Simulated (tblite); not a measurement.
**Geometry relaxation, with input and output: C7H5NSi (part 1 of 4)**

- system: C7H5NSi
- method: GFN2-xTB geometry optimisation, gas phase (tblite 0.8.0)

It belongs to a series of runs on one base structure; here: constitutional isomer.

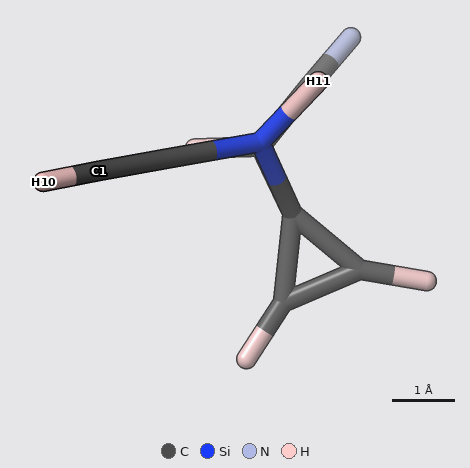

*The starting structure (stick view, seen at a tilt; atoms are numbered from 1 in the order of the input).*

### Input
```
{"job": {"kind": "relax", "xc": "GFN2-xTB", "basis": "xTB"}, "charge": 0, "multiplicity": 1}
C      3.022600    -0.888300     1.402400
C      2.112700    -0.241400     0.898200
Si     0.790600     0.717900     0.138900
C     -1.001300     0.325400     0.639500
C     -1.891400     1.450800     0.832700
N     -2.595000     2.366300     0.952100
C     -0.551500    -0.125800    -0.602900
C     -1.068600    -0.255800    -1.930400
C     -0.641200    -1.391600    -1.320300
H      3.802500    -1.457300     1.828000
H      1.047300     2.154200    -0.146300
H     -1.001100    -0.378500     1.527700
H     -1.521000     0.199200    -2.829600
H     -0.505300    -2.475600    -1.412200
```

The first line tells a small driver script what to run in tblite; the rest is the geometry in Å.

Run as:
```bash
OMP_NUM_THREADS=1 python <driver script> task.json out
```

### What the program printed
```
step      E/eV     max force
  0    -595.25302    6.041
  1    -595.79536    6.718
  2    -595.80635    6.370
  3    -596.11421    1.419
  4    -596.13067    1.832
  5    -596.16930    0.870
  6    -596.18151    1.472
  7    -596.20911    0.535
  8    -596.21968    0.418
  9    -596.22954    0.336
 10    -596.24040    0.362
 11    -596.25162    0.373
 12    -596.26134    0.307
 13    -596.26814    0.215
 14    -596.27300    0.225
 15    -596.27758    0.223
 16    -596.28159    0.173
 17    -596.28484    0.209
 18    -596.28764    0.194
 19    -596.28997    0.146
 20    -596.29171    0.118
 21    -596.29288    0.107
 22    -596.29381    0.112
 23    -596.29497    0.117
 24    -596.29656    0.124
 25    -596.29826    0.091
 26    -596.29960    0.100
 27    -596.30059    0.110
 28    -596.30148    0.101
 29    -596.30243    0.088
 30    -596.30322    0.068
 31    -596.30373    0.060
 32    -596.30407    0.063
 33    -596.30444    0.058
 34    -596.30484    0.054
 35    -596.30519    0.058
 36    -596.30551    0.054
 37    -596.30586    0.053
 38    -596.30625    0.058
 39    -596.30661    0.056
 40    -596.30686    0.043
 41    -596.30704    0.043
 42    -596.30723    0.041
 43    -596.30745    0.051
 44    -596.30771    0.054
 45    -596.30797    0.045
 46    -596.30818    0.039
 47    -596.30833    0.029
 48    -596.30844    0.039
 49    -596.30855    0.037
 50    -596.30867    0.032
 51    -596.30879    0.034
 52    -596.30888    0.024
 53    -596.30895    0.022
 54    -596.30902    0.024
 55    -596.30910    0.030
 56    -596.30917    0.024
 57    -596.30921    0.015
 58    -596.30924    0.016
 59    -596.30929    0.025
 60    -596.30938    0.040
 61    -596.30954    0.049
 62    -596.30973    0.043
 63    -596.30988    0.034
 64    -596.30995    0.017
 65    -596.30999    0.020
 66    -596.31005    0.020
 67    -596.31010    0.026
 68    -596.31015    0.024
 69    -596.31020    0.018
 70    -596.31026    0.022
 71    -596.31031    0.021
 72    -596.31036    0.019
 73    -596.31040    0.015
 74    -596.31043    0.017
 75    -596.31047    0.016
 76    -596.31050    0.018
 77    -596.31054    0.019
 78    -596.31057    0.014
 79    -596.31059    0.011
 80    -596.31061    0.013
 81    -596.31063    0.014
 82    -596.31066    0.014
 83    -596.31068    0.016
 84    -596.31070    0.015
 85    -596.31072    0.012
 86    -596.31074    0.010
 87    -596.31075    0.012
 88    -596.31076    0.007
```

### Trajectory as extended XYZ (Å, eV, eV/Å), 56 of the 89 frames kept, from step=0 to step=88
```
14
Properties=species:S:1:pos:R:3:forces:R:3 step=0 energy=-595.25302
C     3.0226   -0.8883    1.4024   -1.4250   0.9930  -0.8050
C     2.1127   -0.2414    0.8982    2.0410  -1.5270   1.3070
Si    0.7906    0.7179    0.1389    3.4160   3.6080   1.0940
C    -1.0013    0.3254    0.6395   -2.3390   1.7140   5.3000
C    -1.8914    1.4508    0.8327   -0.2040  -0.1560  -0.2200
N    -2.5950    2.3663    0.9521    0.9860  -1.2240  -0.1350
C    -0.5515   -0.1258   -0.6029   -0.1110  -1.7190  -2.7010
C    -1.0686   -0.2558   -1.9304   -0.6700  -2.7260  -1.6500
C    -0.6412   -1.3916   -1.3203   -1.4940   0.2890  -2.6920
H     3.8025   -1.4573    1.8280   -0.1010   0.0870  -0.0580
H     1.0473    2.1542   -0.1463   -0.0920  -0.6440   0.1150
H    -1.0011   -0.3785    1.5277   -0.4610   0.5770  -1.0410
H    -1.5210    0.1992   -2.8296    0.5460  -0.4470   1.1810
H    -0.5053   -2.4756   -1.4122   -0.0920   1.1750   0.3060
14
Properties=species:S:1:pos:R:3:forces:R:3 step=2 energy=-595.80635
C     3.0464   -0.9058    1.4149   -4.7110   3.4150  -2.5920
C     2.1117   -0.2411    0.9028    4.3890  -3.0630   2.5370
Si    0.8615    0.7971    0.1671   -1.8320  -0.4750  -0.1870
C    -1.0424    0.3661    0.7527    2.0690  -0.6520  -1.8500
C    -1.8871    1.4303    0.8277   -1.6570   1.7150   0.5070
N    -2.5831    2.3532    0.9498    0.6920  -0.8710  -0.2650
C    -0.5382   -0.1445   -0.6330    0.6010   0.6180   0.8080
C    -1.0972   -0.3214   -1.9917    0.0670  -0.5400   0.6810
C    -0.6806   -1.4073   -1.3949   -0.3880   0.3860  -0.1910
H     3.7927   -1.4502    1.8227    1.2840  -1.0040   0.7110
H     1.0476    2.1460   -0.1448    0.3090   1.2120  -0.2370
H    -1.0167   -0.3677    1.5068   -0.4320  -0.6370   0.7840
H    -1.5069    0.1867   -2.7986   -0.4250   0.3740  -0.7390
H    -0.5084   -2.4419   -1.4038    0.0320  -0.4780   0.0330
14
Properties=species:S:1:pos:R:3:forces:R:3 step=3 energy=-596.11421
C     3.0260   -0.8908    1.4037   -0.0440   0.0500  -0.0330
C     2.1302   -0.2534    0.9138    0.2920  -0.0800   0.2620
Si    0.8387    0.7851    0.1640    0.0040   0.2870   0.4010
C    -1.0188    0.3578    0.7256    0.6130   0.1570   0.0030
C    -1.8974    1.4400    0.8321    0.1490  -0.5410   0.1020
N    -2.5823    2.3524    0.9483   -0.2640   0.3530  -0.0440
C    -0.5299   -0.1315   -0.6141   -0.1030  -0.7290  -1.2130
C    -1.0982   -0.3204   -1.9881    0.1550  -0.5480   0.8380
C    -0.6816   -1.4099   -1.3935   -0.4080   0.9400  -0.1040
H     3.8010   -1.4569    1.8274    0.0630  -0.0920   0.0390
H     1.0507    2.1581   -0.1470    0.2170   0.5240  -0.0810
H    -1.0201   -0.3744    1.5156   -0.4390  -0.1190   0.1630
H    -1.5109    0.1900   -2.8058   -0.2550   0.1770  -0.3820
H    -0.5081   -2.4465   -1.4039    0.0180  -0.3780   0.0470
14
Properties=species:S:1:pos:R:3:forces:R:3 step=5 energy=-596.16930
C     3.0292   -0.8925    1.4052    0.0380  -0.0070   0.0180
C     2.1347   -0.2525    0.9195    0.0760   0.0870   0.1360
Si    0.8361    0.7925    0.1748   -0.0500   0.2260   0.1550
C    -0.9982    0.3601    0.7237    0.2040   0.1180   0.0840
C    -1.9020    1.4358    0.8366    0.4610  -0.7370  -0.0240
N    -2.5821    2.3519    0.9454   -0.2960   0.3240  -0.0240
C    -0.5265   -0.1438   -0.6364    0.4290   0.2370   0.2180
C    -1.1040   -0.3228   -1.9811   -0.4610   0.1780  -0.4450
C    -0.6895   -1.4056   -1.3938   -0.1430  -0.5400  -0.0900
H     3.8030   -1.4598    1.8286    0.0730  -0.0990   0.0390
H     1.0576    2.1742   -0.1495    0.1690   0.2350  -0.0180
H    -1.0338   -0.3779    1.5201   -0.3430   0.0240  -0.0880
H    -1.5166    0.1925   -2.8130   -0.0860  -0.0590   0.0010
H    -0.5086   -2.4526   -1.4023   -0.0720   0.0130   0.0350
14
Properties=species:S:1:pos:R:3:forces:R:3 step=6 energy=-596.18151
C     3.0308   -0.8930    1.4059    0.4200  -0.2780   0.2320
C     2.1399   -0.2517    0.9260   -0.3710   0.4380  -0.1160
Si    0.8367    0.8042    0.1839    0.0670   0.0730   0.0990
C    -0.9858    0.3646    0.7296    0.1730  -0.1290  -0.0710
C    -1.8996    1.4244    0.8388   -0.4240   0.5850   0.0760
N    -2.5834    2.3524    0.9429    0.4920  -0.7920  -0.1410
C    -0.5150   -0.1444   -0.6419    0.1620  -0.0250  -0.1720
C    -1.1191   -0.3205   -1.9931    0.3900  -1.0300   0.9600
C    -0.6968   -1.4199   -1.3985   -0.5000   1.3280  -0.3930
H     3.8054   -1.4631    1.8299    0.0110  -0.0570   0.0010
H     1.0641    2.1860   -0.1510    0.1590   0.1610   0.0080
H    -1.0475   -0.3787    1.5196   -0.2510  -0.0020  -0.0920
H    -1.5198    0.1915   -2.8139   -0.3100   0.1850  -0.4020
H    -0.5106   -2.4523   -1.4005   -0.0180  -0.4540   0.0120
14
Properties=species:S:1:pos:R:3:forces:R:3 step=8 energy=-596.21968
C     3.0361   -0.8952    1.4088   -0.0670   0.0820  -0.0220
C     2.1422   -0.2432    0.9336    0.1200   0.0900   0.1320
Si    0.8385    0.8176    0.1950    0.1070   0.0630  -0.0420
C    -0.9692    0.3651    0.7310   -0.1130  -0.0980  -0.0880
C    -1.9000    1.4186    0.8416    0.3190  -0.2460  -0.1120
N    -2.5788    2.3404    0.9374   -0.1300  -0.0010  -0.0290
C    -0.4990   -0.1445   -0.6507    0.0960   0.1120   0.0600
C    -1.1303   -0.3295   -1.9888   -0.0640   0.1310   0.0480
C    -0.7112   -1.4159   -1.4056    0.0230  -0.0080   0.1120
H     3.8094   -1.4692    1.8320   -0.0150  -0.0400  -0.0160
H     1.0757    2.2029   -0.1520    0.1250   0.0070   0.0530
H    -1.0687   -0.3802    1.5167   -0.1290  -0.0220  -0.1270
H    -1.5307    0.1929   -2.8227   -0.1350  -0.0830   0.0370
H    -0.5146   -2.4602   -1.3984   -0.1380   0.0130  -0.0050
14
Properties=species:S:1:pos:R:3:forces:R:3 step=10 energy=-596.24040
C     3.0397   -0.8934    1.4120    0.0190   0.0250   0.0350
C     2.1513   -0.2251    0.9500    0.0870   0.0910   0.0800
Si    0.8488    0.8345    0.2031    0.0470  -0.0480  -0.0820
C    -0.9585    0.3565    0.7244    0.0190  -0.0890  -0.0680
C    -1.8845    1.4052    0.8361   -0.0710   0.2050  -0.1500
N    -2.5778    2.3194    0.9285    0.0460  -0.1930  -0.0320
C    -0.4777   -0.1384   -0.6588   -0.0080   0.0860   0.0960
C    -1.1459   -0.3259   -1.9798   -0.0820   0.2620  -0.2360
C    -0.7220   -1.4125   -1.4015    0.1720  -0.2580   0.1120
H     3.8110   -1.4778    1.8321   -0.0940   0.0250  -0.0570
H     1.0974    2.2206   -0.1487    0.0840  -0.0650   0.0790
H    -1.0996   -0.3848    1.5044    0.0160  -0.1380  -0.0890
H    -1.5525    0.1873   -2.8273   -0.0440  -0.1880   0.3040
H    -0.5303   -2.4659   -1.3967   -0.1920   0.2840   0.0100
14
Properties=species:S:1:pos:R:3:forces:R:3 step=11 energy=-596.25162
C     3.0418   -0.8912    1.4146    0.0450   0.0080   0.0500
C     2.1585   -0.2109    0.9617    0.0480   0.0890   0.0360
Si    0.8569    0.8423    0.2048   -0.0070  -0.0960  -0.0600
C    -0.9540    0.3484    0.7175    0.1140  -0.0030   0.0110
C    -1.8732    1.3993    0.8277   -0.2100   0.2730  -0.1440
N    -2.5785    2.3041    0.9227    0.0670  -0.1580  -0.0330
C    -0.4665   -0.1329   -0.6618   -0.0430   0.0170   0.0300
C    -1.1531   -0.3214   -1.9738   -0.0090   0.1250  -0.2100
C    -0.7248   -1.4088   -1.3965    0.1510  -0.1590   0.0190
H     3.8094   -1.4823    1.8306   -0.0800   0.0220  -0.0440
H     1.1126    2.2281   -0.1442    0.0610  -0.0720   0.0820
H    -1.1169   -0.3911    1.4939    0.0810  -0.1800  -0.0750
H    -1.5680    0.1798   -2.8237   -0.0470  -0.1430   0.3070
H    -0.5449   -2.4639   -1.3957   -0.1700   0.2770   0.0310
14
Properties=species:S:1:pos:R:3:forces:R:3 step=13 energy=-596.26814
C     3.0448   -0.8857    1.4199    0.0210   0.0190   0.0330
C     2.1712   -0.1862    0.9794    0.0150   0.0430  -0.0120
Si    0.8686    0.8462    0.2025   -0.0420  -0.0670   0.0110
C    -0.9459    0.3386    0.7091    0.1110   0.1440   0.1150
C    -1.8603    1.3958    0.8065   -0.1470   0.0200  -0.0430
N    -2.5826    2.2829    0.9135   -0.0460   0.0720  -0.0520
C    -0.4547   -0.1246   -0.6650   -0.0050  -0.0480  -0.0690
C    -1.1572   -0.3151   -1.9675    0.1030  -0.1040   0.0070
C    -0.7218   -1.4005   -1.3901    0.0320   0.0960  -0.1000
H     3.8040   -1.4883    1.8267    0.0120  -0.0270   0.0180
H     1.1367    2.2322   -0.1325    0.0290  -0.0500   0.0680
H    -1.1345   -0.4093    1.4734    0.1250  -0.1200  -0.0790
H    -1.5951    0.1643   -2.8056   -0.1530   0.0660   0.0400
H    -0.5740   -2.4509   -1.3926   -0.0560  -0.0450   0.0630
14
Properties=species:S:1:pos:R:3:forces:R:3 step=14 energy=-596.27300
C     3.0457   -0.8834    1.4221    0.0070   0.0240   0.0220
C     2.1753   -0.1786    0.9838    0.0230   0.0100  -0.0110
Si    0.8707    0.8445    0.2012   -0.0140  -0.0160   0.0340
C    -0.9417    0.3396    0.7098    0.0420   0.1220   0.0760
C    -1.8605    1.3960    0.7987   -0.0610  -0.0950   0.0220
N    -2.5854    2.2796    0.9100   -0.0890   0.1280  -0.0680
C    -0.4524   -0.1230   -0.6663    0.0240  -0.0230  -0.0540
C    -1.1555   -0.3144   -1.9676    0.0850  -0.0880   0.0460
C    -0.7184   -1.3977   -1.3903   -0.0010   0.1010  -0.0850
H     3.8023   -1.4902    1.8258    0.0360  -0.0360   0.0350
H     1.1436    2.2306   -0.1271    0.0220  -0.0350   0.0580
H    -1.1345   -0.4179    1.4655    0.1200  -0.0470  -0.0840
H    -1.6058    0.1609   -2.7976   -0.1800   0.1240  -0.0550
H    -0.5840   -2.4465   -1.3901   -0.0150  -0.1670   0.0640
14
Properties=species:S:1:pos:R:3:forces:R:3 step=16 energy=-596.28159
C     3.0491   -0.8786    1.4279    0.0100   0.0050   0.0160
C     2.1849   -0.1650    0.9917    0.0440  -0.0530   0.0010
Si    0.8745    0.8427    0.2019    0.0460   0.0480   0.0490
C    -0.9316    0.3467    0.7139   -0.1120  -0.0240  -0.0960
C    -1.8671    1.3936    0.7880    0.0280  -0.1190   0.1220
N    -2.5930    2.2772    0.8982   -0.0580   0.0520  -0.1020
C    -0.4455   -0.1202   -0.6710    0.0310   0.0360  -0.0140
C    -1.1521   -0.3134   -1.9705   -0.0290   0.0440  -0.0110
C    -0.7123   -1.3944   -1.3945   -0.0330  -0.0440  -0.0060
H     3.8010   -1.4955    1.8262    0.0320  -0.0110   0.0390
H     1.1580    2.2275   -0.1143    0.0170   0.0130   0.0340
H    -1.1285   -0.4350    1.4465    0.1050   0.0860  -0.0560
H    -1.6351    0.1611   -2.7847   -0.1020   0.0930  -0.0240
H    -0.6029   -2.4471   -1.3817    0.0220  -0.1260   0.0470
14
Properties=species:S:1:pos:R:3:forces:R:3 step=18 energy=-596.28764
C     3.0538   -0.8763    1.4339    0.0380  -0.0310   0.0260
C     2.1936   -0.1585    0.9971    0.0090  -0.0480  -0.0100
Si    0.8791    0.8451    0.2071    0.0040   0.0010   0.0100
C    -0.9286    0.3505    0.7107   -0.0760  -0.0830  -0.1580
C    -1.8740    1.3877    0.7896   -0.0200   0.0340   0.0570
N    -2.5993    2.2754    0.8823    0.0260  -0.0900  -0.0810
C    -0.4377   -0.1171   -0.6774   -0.0020   0.0310  -0.0320
C    -1.1530   -0.3116   -1.9737   -0.0730   0.0430  -0.0390
C    -0.7122   -1.3950   -1.3992   -0.0530  -0.0630   0.0280
H     3.8026   -1.5000    1.8294    0.0160   0.0160   0.0320
H     1.1698    2.2284   -0.1034    0.0150   0.0400   0.0230
H    -1.1185   -0.4417    1.4306    0.0790   0.0610   0.0210
H    -1.6619    0.1674   -2.7770    0.0260  -0.0110   0.1080
H    -0.6144   -2.4548   -1.3724    0.0100   0.1000   0.0130
14
Properties=species:S:1:pos:R:3:forces:R:3 step=19 energy=-596.28997
C     3.0563   -0.8761    1.4367    0.0360  -0.0340   0.0240
C     2.1972   -0.1577    0.9988   -0.0170  -0.0360  -0.0200
Si    0.8810    0.8464    0.2096   -0.0220  -0.0230  -0.0140
C    -0.9300    0.3498    0.7050   -0.0110  -0.0570  -0.0990
C    -1.8760    1.3847    0.7923   -0.0370   0.0680  -0.0200
N    -2.6017    2.2734    0.8742    0.0340  -0.1040  -0.0500
C    -0.4348   -0.1153   -0.6811   -0.0100   0.0140  -0.0430
C    -1.1548   -0.3106   -1.9745   -0.0590   0.0020  -0.0220
C    -0.7143   -1.3954   -1.4003   -0.0540  -0.0150   0.0240
H     3.8040   -1.5015    1.8317    0.0180   0.0180   0.0330
H     1.1745    2.2300   -0.0989    0.0100   0.0290   0.0240
H    -1.1127   -0.4420    1.4253    0.0630   0.0190   0.0470
H    -1.6715    0.1703   -2.7724    0.0460  -0.0280   0.1150
H    -0.6179   -2.4565   -1.3686    0.0040   0.1460   0.0000
14
Properties=species:S:1:pos:R:3:forces:R:3 step=21 energy=-596.29288
C     3.0601   -0.8763    1.4410    0.0020  -0.0110   0.0050
C     2.2017   -0.1579    1.0006   -0.0320  -0.0380  -0.0270
Si    0.8831    0.8463    0.2111   -0.0100  -0.0190  -0.0300
C    -0.9324    0.3467    0.6942    0.0620   0.0160   0.0500
C    -1.8775    1.3811    0.7919    0.0040  -0.0070  -0.1070
N    -2.6058    2.2679    0.8616   -0.0180  -0.0330  -0.0090
C    -0.4315   -0.1120   -0.6877    0.0010  -0.0020  -0.0220
C    -1.1586   -0.3097   -1.9747   -0.0280  -0.0240   0.0210
C    -0.7188   -1.3941   -1.4002   -0.0340   0.0510   0.0110
H     3.8066   -1.5027    1.8363    0.0220   0.0200   0.0340
H     1.1816    2.2322   -0.0908   -0.0030  -0.0070   0.0270
H    -1.1019   -0.4426    1.4195    0.0310  -0.0110   0.0450
H    -1.6839    0.1728   -2.7613   -0.0070   0.0180   0.0060
H    -0.6234   -2.4522   -1.3635    0.0090   0.0470  -0.0050
14
Properties=species:S:1:pos:R:3:forces:R:3 step=22 energy=-596.29381
C     3.0613   -0.8764    1.4426   -0.0120  -0.0010  -0.0030
C     2.2028   -0.1586    1.0008   -0.0270  -0.0470  -0.0250
Si    0.8837    0.8456    0.2105    0.0180  -0.0050  -0.0250
C    -0.9317    0.3460    0.6917    0.0630   0.0310   0.0750
C    -1.8778    1.3798    0.7884    0.0270  -0.0460  -0.0980
N    -2.6078    2.2649    0.8568   -0.0350  -0.0080  -0.0080
C    -0.4304   -0.1107   -0.6903    0.0050   0.0000   0.0040
C    -1.1606   -0.3095   -1.9747   -0.0240  -0.0040   0.0330
C    -0.7207   -1.3927   -1.3996   -0.0200   0.0490   0.0070
H     3.8079   -1.5026    1.8386    0.0160   0.0250   0.0320
H     1.1844    2.2324   -0.0870   -0.0060  -0.0150   0.0250
H    -1.0972   -0.4436    1.4182    0.0180   0.0000   0.0330
H    -1.6887    0.1737   -2.7565   -0.0360   0.0420  -0.0470
H    -0.6258   -2.4489   -1.3618    0.0150  -0.0220  -0.0030
14
Properties=species:S:1:pos:R:3:forces:R:3 step=24 energy=-596.29656
C     3.0645   -0.8772    1.4475   -0.0230   0.0070  -0.0100
C     2.2040   -0.1650    0.9995   -0.0090  -0.0550  -0.0180
Si    0.8873    0.8436    0.2078    0.0830   0.0160  -0.0130
C    -0.9248    0.3459    0.6891    0.0320   0.0320   0.0540
C    -1.8786    1.3744    0.7732    0.0480  -0.0650  -0.0030
N    -2.6150    2.2541    0.8416   -0.0370  -0.0090  -0.0340
C    -0.4266   -0.1067   -0.6969   -0.0100   0.0010   0.0710
C    -1.1697   -0.3074   -1.9737   -0.0230   0.0650   0.0400
C    -0.7277   -1.3877   -1.3978    0.0170  -0.0010  -0.0170
H     3.8127   -1.5002    1.8480   -0.0100   0.0430   0.0180
H     1.1917    2.2328   -0.0744   -0.0040  -0.0140   0.0120
H    -1.0822   -0.4455    1.4170   -0.0160   0.0410   0.0010
H    -1.7052    0.1797   -2.7460   -0.0630   0.0520  -0.0930
H    -0.6310   -2.4413   -1.3569    0.0140  -0.1120  -0.0060
14
Properties=species:S:1:pos:R:3:forces:R:3 step=26 energy=-596.29960
C     3.0670   -0.8796    1.4520   -0.0050  -0.0010  -0.0010
C     2.2021   -0.1794    0.9942    0.0010  -0.0240  -0.0160
Si    0.8951    0.8423    0.2036    0.0530  -0.0060  -0.0310
C    -0.9139    0.3476    0.6897    0.0120   0.0080   0.0010
C    -1.8781    1.3663    0.7575    0.0120   0.0160   0.0980
N    -2.6234    2.2393    0.8224   -0.0100  -0.0490  -0.0630
C    -0.4240   -0.1034   -0.7003   -0.0290  -0.0210   0.0650
C    -1.1836   -0.3017   -1.9703   -0.0040   0.0670   0.0240
C    -0.7369   -1.3829   -1.3974    0.0390  -0.0350  -0.0530
H     3.8186   -1.4932    1.8610   -0.0210   0.0340   0.0090
H     1.1974    2.2338   -0.0609    0.0140   0.0080  -0.0040
H    -1.0660   -0.4421    1.4205   -0.0350   0.0420  -0.0070
H    -1.7228    0.1905   -2.7412   -0.0110  -0.0140   0.0030
H    -0.6323   -2.4381   -1.3530   -0.0180  -0.0250  -0.0270
```

The GFN2-xTB geometry optimisation behind this (14 atoms in its input) took 0.63 s on one thread of Arm Neoverse V1, with a peak memory of 0.18 GiB. The host was shared, so the time is rough.
